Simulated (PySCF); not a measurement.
# [closo-2-(Me)B7H6]2- (CH₉B₇, charge −2): electronic structure

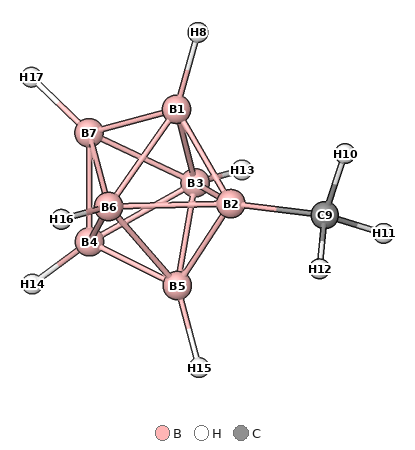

The molecule, with its atoms numbered as below. No frequency check shows the geometry to be a minimum.

Cartesian coordinates (Å):

```
B1      -0.0946    1.3257   -0.0001
B2       0.8696    0.0068    0.0036
B3      -0.5312   -0.0013   -1.1531
B4      -1.6407   -0.8225   -0.0011
B5      -0.0829   -1.3212    0.0001
B6      -0.5330   -0.0012    1.1541
B7      -1.6475    0.8156   -0.0009
H8       0.2872    2.5204    0.0010
C9       2.5345    0.0030    0.0004
H10      2.9911    0.9975    0.1469
H11      2.9483   -0.3754   -0.9482
H12      2.9642   -0.6386    0.7876
H13     -0.5324   -0.0008   -2.4069
H14     -2.6571   -1.5616   -0.0025
H15      0.3023   -2.5146    0.0011
H16     -0.5397   -0.0009    2.4077
H17     -2.6700    1.5463   -0.0023
```

## 1. Bonding charge

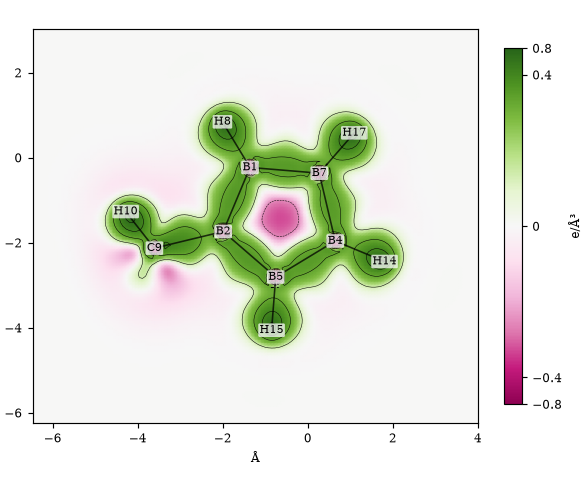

Deformation density (molecule less spherical, spin-averaged free atoms) in a plane through 11 of the atoms; colour scale in e/Å³, logarithmic beyond ±0.1; green: gain, pink: loss.

Method: PBE/def2-SVPD; geometry: GFN2-xTB; program: PySCF. The highest occupied orbitals have positive energy: in the gas phase this ion holds its electrons only through the finite basis.

How much density has each bond in this plane gained at its critical point, relative to the free atoms?

Answer. The five largest and four smallest: C9–H10: +0.56 e/Å³ at the bond critical point (bond length 1.10 Å). B2–B5: +0.26 e/Å³ at the bond critical point (bond length 1.63 Å). B1–B2: +0.26 e/Å³ at the bond critical point (bond length 1.63 Å). B1–B7: +0.25 e/Å³ at the bond critical point (bond length 1.63 Å). B4–B5: +0.25 e/Å³ at the bond critical point (bond length 1.64 Å). B7–H17: +0.23 e/Å³ at the bond critical point (bond length 1.26 Å). B1–H8: +0.22 e/Å³ at the bond critical point (bond length 1.25 Å). B5–H15: +0.22 e/Å³ at the bond critical point (bond length 1.25 Å). B2–C9: +0.20 e/Å³ at the bond critical point (bond length 1.67 Å). In all, 3.9 electrons gather in the regions of gain relative to the promolecule of neutral atoms (this includes the anion's extra charge).

Where do the Hirshfeld charges lie?

Answer. The highest Hirshfeld charge is on H11 (−0.02 e), the lowest on C9 (−0.18 e).

```
atom  charge (e)
  B1       −0.16
  B2       −0.09
  B3       −0.08
  B4       −0.16
  B5       −0.16
  B6       −0.08
  B7       −0.16
  H8       −0.14
  C9       −0.18
 H10       −0.03
 H11       −0.02
 H12       −0.02
 H13       −0.14
 H14       −0.14
 H15       −0.14
 H16       −0.14
 H17       −0.14
```

## 2. Bond critical points

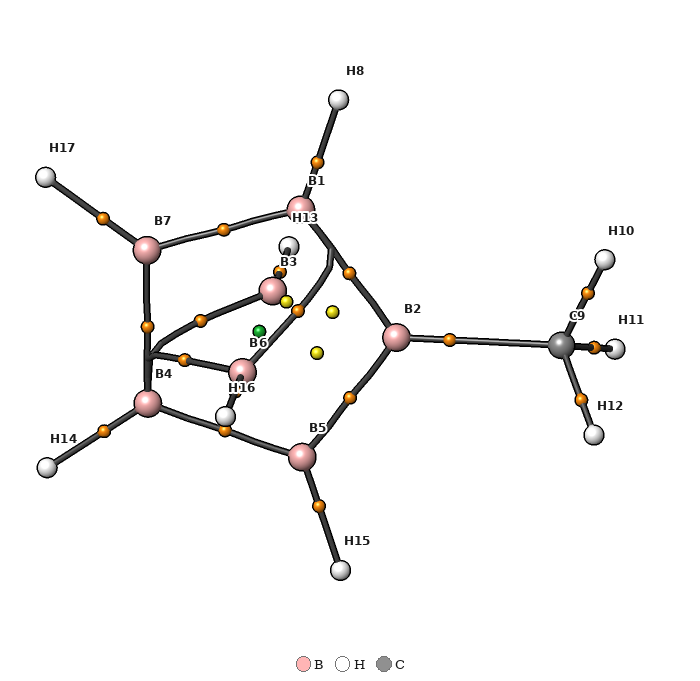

Molecular graph of the electron density (QTAIM): bond paths, bond critical points (orange), ring points (yellow, if any) and cage points (green); weak paths are dashed.

How many critical points of each kind are there, and does the count close?

Answer. 17 nuclei, 18 bond, 3 ring and 1 cage critical points: 17 − 18 + 3 − 1 = 1, as the Poincaré–Hopf relation requires.

Tabulate density, Laplacian, ellipticity and energy density at the bond critical points (atomic units).

Answer.
```csv
bond,length (Å),ρ (a.u.),∇²ρ (a.u.),ε,H (a.u.)
C9–H10,1.104,0.259,−0.85,0.02,−0.264
C9–H11,1.102,0.259,−0.85,0.02,−0.264
C9–H12,1.103,0.259,−0.85,0.02,−0.264
B2–B5,1.634,0.147,−0.21,0.48,−0.098
B1–B2,1.634,0.147,−0.21,0.48,−0.098
B1–B7,1.634,0.146,−0.20,0.50,−0.097
B4–B5,1.636,0.146,−0.20,0.52,−0.096
B4–B7,1.638,0.145,−0.20,0.56,−0.095
B6–H16,1.254,0.144,−0.13,0.01,−0.140
B3–H13,1.254,0.144,−0.13,0.00,−0.140
B1–H8,1.254,0.140,−0.08,0.23,−0.133
B5–H15,1.254,0.140,−0.08,0.23,−0.133
B4–H14,1.257,0.140,−0.09,0.21,−0.133
B7–H17,1.257,0.140,−0.09,0.21,−0.133
B2–C9,1.665,0.139,−0.03,0.24,−0.132
B3–B4,1.798,0.112,−0.05,101.90,−0.055
B4–B6,1.799,0.112,−0.05,114.84,−0.055
B1–B6,1.812,0.110,−0.05,231.06,−0.053
```

What kind of interaction is B4–H14?

Answer. Shared-shell (covalent): ρ = 0.140, ∇²ρ = −0.09, H = −0.133 a.u.

## 3. Electrostatic potential

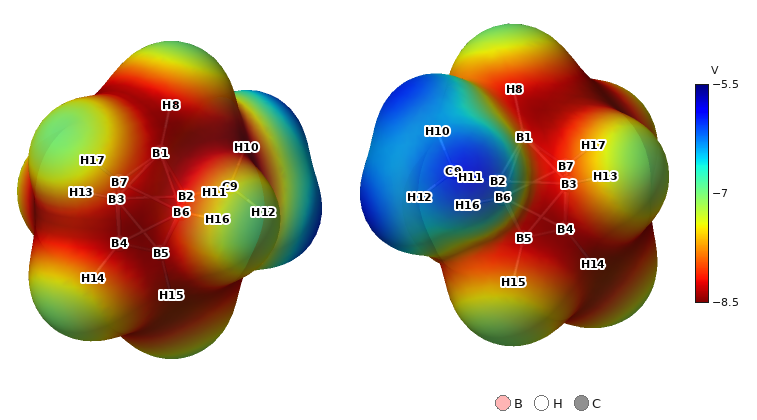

Electrostatic potential on the surface of electron density 0.001 a.u. (back view left, front view right).

Where are the extremes of the potential on the surface?

Answer. Highest: −5.96 V, 1.5 Å from H11. Further maxima include −6.97 V, 1.7 Å from H8; −6.98 V, 1.7 Å from H14. Lowest: −8.50 V, off the B4–B6 bond (2.3 to 2.4 Å from its atoms). The surface is sampled at points, so like sites can differ by a few per cent and only the strongest of them is named.

The PySCF run shown took 2.3 min on 1 thread of Intel(R) Xeon(R) Processor @ 2.50GHz (Skylake/Cascade Lake), on a shared host.
